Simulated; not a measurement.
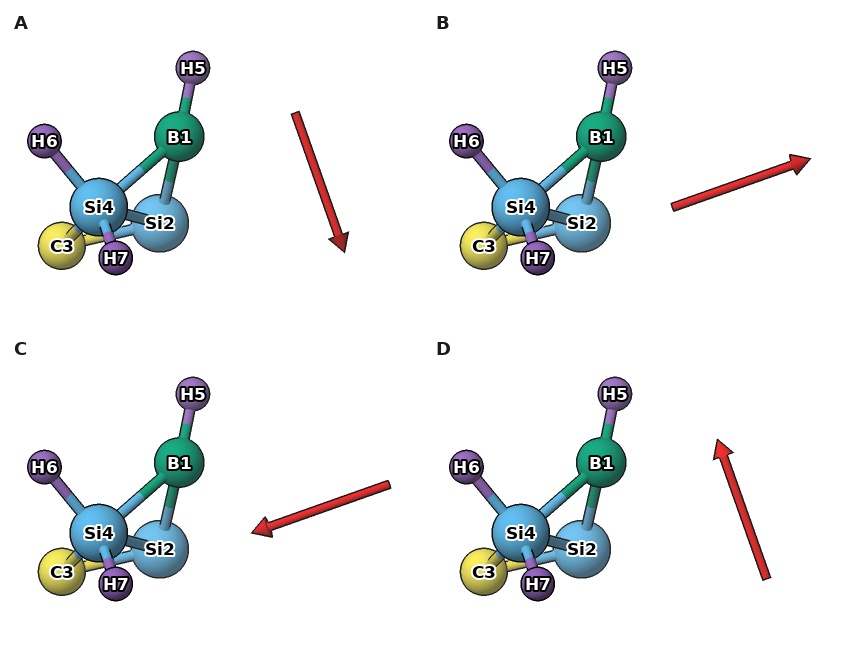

The same molecule four times, each with an arrow. Computed geometry: PBE-D4/def2-SVP optimisation. No frequency run is at hand to confirm it as a minimum. Level of theory: RKS PBE-D4/def2-SVP.

Question: Which arrow points along the dipole moment, from the negative to the positive end?

Answer: B. The dipole moment is 2.11 D; it points from the side of C3 to the side of H5 (the outermost atoms at the two ends).

Run time: the run behind this (7 atoms in its input) took 14 s on 2 threads of Arm Neoverse V1. The host was shared with other jobs. The program was a development build.
